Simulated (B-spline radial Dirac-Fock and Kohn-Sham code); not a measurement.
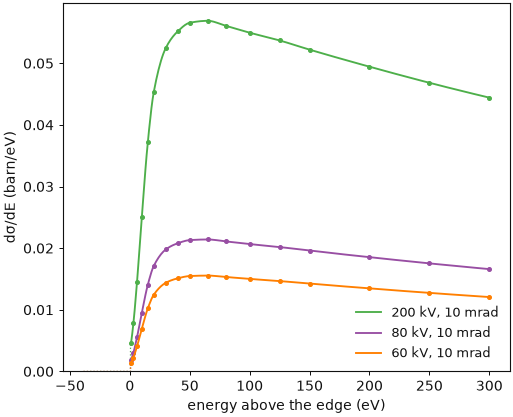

Energy-differential cross section of an inner-shell edge in electron energy loss, for the beam voltage and collection angle in the key. System: the fermium atom, M4 (3d3/2) edge at 4760.3 eV (a computed orbital energy). Method: the first Born approximation on oscillator strengths in a Dirac–Hartree–Slater potential with a Latter tail, continuum alone (no white lines or fine structure) (computed with a radial B-spline solver).

What shape has the edge at 200 kV, 10 mrad?

Answer. A delayed maximum about 65 eV above the edge; the outgoing f wave must pass a centrifugal barrier.
